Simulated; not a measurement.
**C3H2F2N2 (SMILES Fc1cc(F)[nH]n1): density, localisation and related maps**

```yaml
atoms:
  - { symbol: C, position_ang: [-1.4028, 0.5260, -0.4456] }
  - { symbol: C, position_ang: [-1.5983, -0.6729, 0.2923] }
  - { symbol: C, position_ang: [-0.5642, -0.6033, 1.2165] }
  - { symbol: F, position_ang: [-2.1467, 0.9382, -1.4662] }
  - { symbol: F, position_ang: [-0.2083, -1.4308, 2.1898] }
  - { symbol: N, position_ang: [0.1329, 0.5426, 0.9937] }
  - { symbol: N, position_ang: [-0.3757, 1.2609, -0.0400] }
  - { symbol: H, position_ang: [-2.3571, -1.4498, 0.1729] }
  - { symbol: H, position_ang: [0.9488, 0.8805, 1.5050] }
```

Geometry: PBE-D3(BJ)/def2-SVP.

Level of theory: isolated molecule in a Gaussian basis; Kohn-Sham density functional theory, functional PBE0.

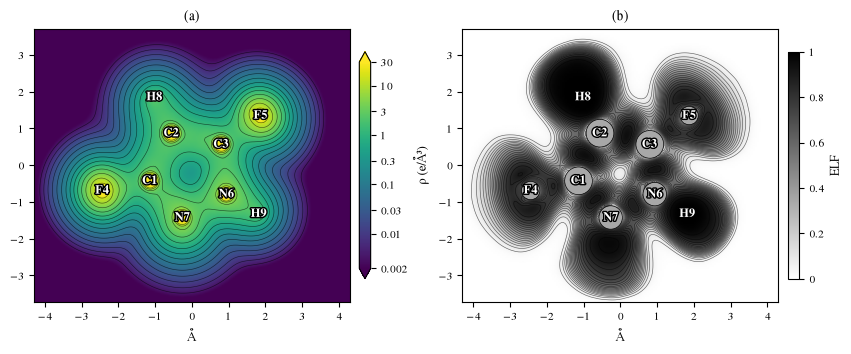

Figure 1. (a) electron density; (b) ELF on the molecular plane. Grey discs cover the atomic cores in the ELF map.

> Read the bonding off the picture.

- The section cuts through C, F, N and H sites.
- C–F (1.33 Å): ρ at the midpoint is about 2.4 e/Å³; the ELF peaks at about 0.85 between the atoms (a polar covalent bond).
- C–N (1.33 Å): ρ at the midpoint is about 2.6 e/Å³; the ELF peaks at about 0.90 between the atoms (localised, covalent bonding).
- N–N (1.36 Å): ρ at the midpoint is about 2.4 e/Å³; the ELF peaks at about 0.90 between the atoms, as expected for a covalent bond.
- C–C (1.39 Å): the density is about 2.1 e/Å³ at the midpoint; the ELF peaks at about 0.95 between the atoms; localised, covalent bonding.
- N–H (1.02 Å): ρ is about 2.9 e/Å³ halfway; the ELF climbs to about 1 towards the hydrogen, as it does in any bond to H: an ordinary covalent bond to hydrogen.
- The ELF also peaks beside N7, F4 and F5, away from the bonds: lone-pair regions.

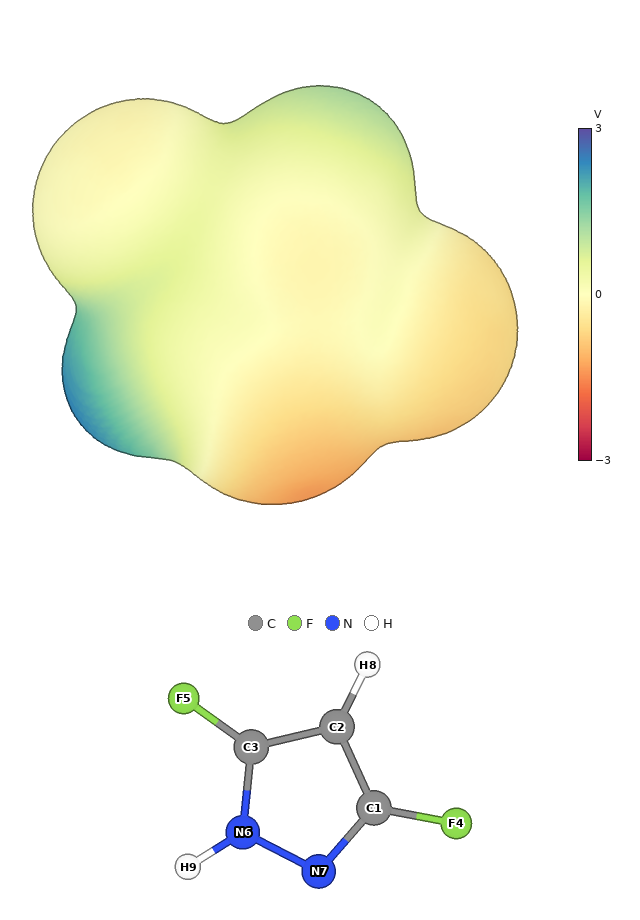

Figure 2. The electrostatic potential painted on the density surface at 0.001 e/bohr³, seen across its widest extent; red is negative and blue positive. The bare structure is drawn below in the same view.

> Where is the surface potential most negative and most positive?

The most negative region (about −1.3 V) lies over N7, the most positive (about +2.4 V) over H9. N7 is a likely acceptor of a hydrogen bond.

> What dipole moment does the calculation give?

Its dipole moment is 2.44 D.

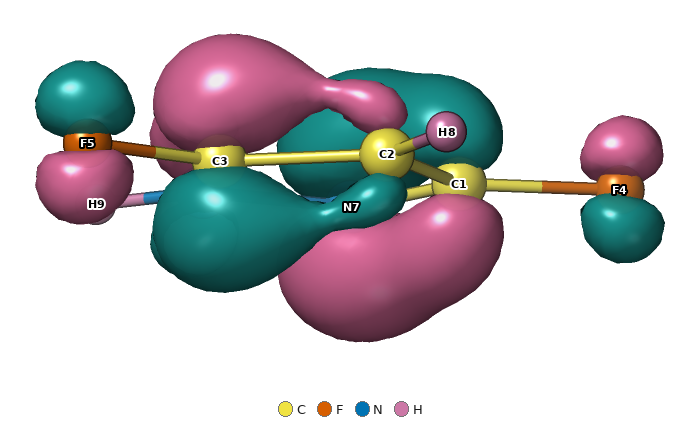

Figure 3. The HOMO at ±0.2 Å⁻³ᐟ² (teal and pink are the two phases), seen from one side.

> What is the character of this orbital?

It lies mainly on N7 (about 35 %), C3 (about 20 %), C1 (about 15 %), N6 (about 10 %), C2 (about 10 %) and F5 (about 10 %); it changes sign across the molecular plane (π type); π-bonding across C1–N7, C2–C3 and C3–N6; π-antibonding (a node) across C1–C2 and C3–F5. Its energy is −7.62 eV.

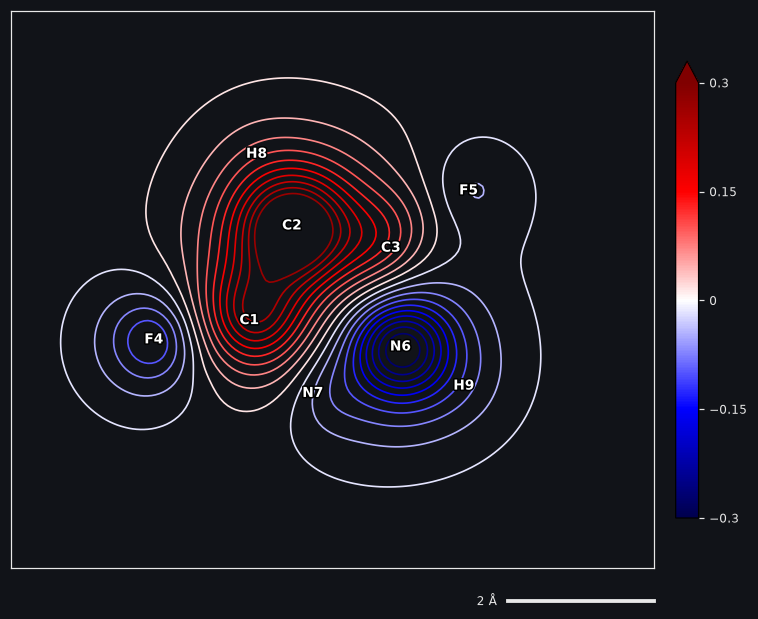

Figure 4. The HOMO−1 on a plane 0.8 Å above the molecular plane (values in Å⁻³ᐟ²; the overall sign is arbitrary).

> Where does this orbital lie, and at what energy?

It lies mainly on C2 (about 35 %), N6 (about 20 %), C1 (about 15 %), C3 (about 10 %) and F4 (about 5 %); it changes sign across the molecular plane (π type); π-bonding across C1–C2; π-antibonding (a node) across C3–N6. Its energy is −7.98 eV.

Cost: the run behind this (9 atoms in its input) took 3.6 s of wall time on 2 threads of Intel Xeon 6975P-C (Granite Rapids). Launch command: `dft run input.yaml --threads 2 --pin off --max-ram 5220MiB --events-out events.jsonl --progress --plain --runs-dir runs`. The host was shared with other jobs. The program was a development build.
